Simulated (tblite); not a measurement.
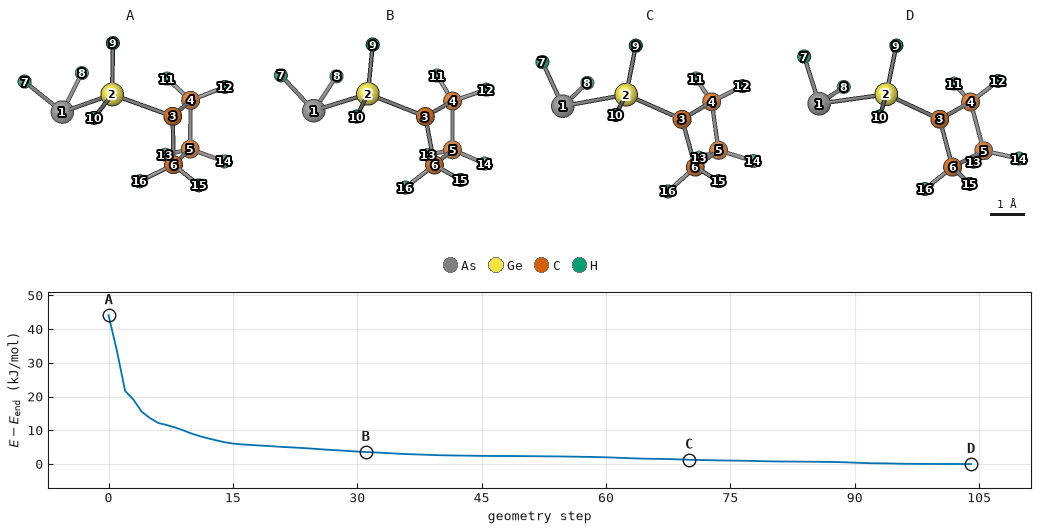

Frames of a relaxation of C$_{4}$H$_{10}$AsGe (multiplicity 2), marked on the history of the run. A ball-and-stick model, seen from a free direction.

These are results of tblite 0.8.0, GFN2-xTB geometry optimisation, gas phase, not measurements. 

What happens along the run?

After 104 geometry steps the energy has fallen by 44.1 kJ/mol. The largest moves after the best rigid fit, 0.88 Å, are those of As1 and H13. Largest moves by element: H 0.88 Å, As 0.87 Å, C 0.57 Å, Ge 0.18 Å. Some distances before and after: As1–H8 1.567 → 1.504 Å, As1–H7 1.556 → 1.500 Å, Ge2–H10 1.558 → 1.518 Å, C3–C4 1.536 → 1.499 Å. Among the angles between lasting bonds that change: Ge2–C3–C4 112.3° → 131.3°, Ge2–C3–C6 113.1° → 130.6°, H11–C4–H12 114.7° → 107.4°. Among other motions, torsion angles change about As1–Ge2 by about 30°. The run took 0.58 s on 1 thread of Arm Neoverse V2, with other jobs on the host. From step 0 to 31: H11 moves most (0.33 Å), energy −40.5 kJ/mol. From step 31 to 70: H7 moves most (0.43 Å), energy −2.30 kJ/mol. From step 70 to 104: H13 moves most (0.46 Å), energy −1.27 kJ/mol.
